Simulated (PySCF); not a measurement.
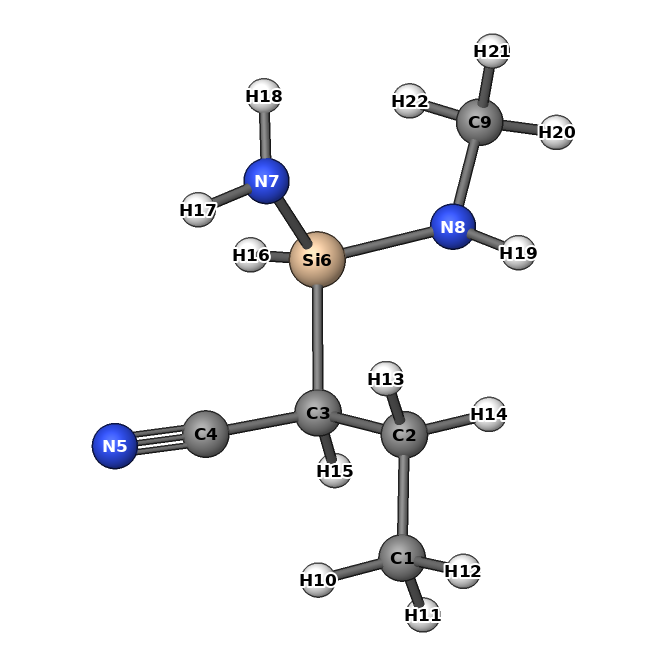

The questions are on Hirshfeld charges. Computed geometry: GFN2-xTB optimisation. No frequency run is at hand to confirm it as a minimum. Level of theory: PBE0/pcSseg-1, gas phase (PySCF 2.14.0).

Give the Hirshfeld charges atom by atom.

```
atom  value (e)
  C1      −0.12
  C2      −0.06
  C3      −0.09
  C4       0.08
  N5      −0.24
 Si6       0.42
  N7      −0.32
  N8      −0.25
  C9      −0.07
 H10       0.04
 H11       0.04
 H12       0.04
 H13       0.04
 H14       0.04
 H15       0.06
 H16      −0.09
 H17       0.11
 H18       0.12
 H19       0.11
 H20       0.04
 H21       0.03
 H22       0.05
```

The geometry is semi-empirical. Around Si such bond lengths and angles can be off by a tenth of an ångström or more and by several degrees, and values that hang on the shape move with them.

Time and hardware: the PBE0/pcSseg-1 NMR shielding run behind this (22 atoms in its input) took 91 s of wall time on one thread of Arm Neoverse N1, with a peak memory of 1.1 GiB. The host was shared with other jobs, which can slow a run.
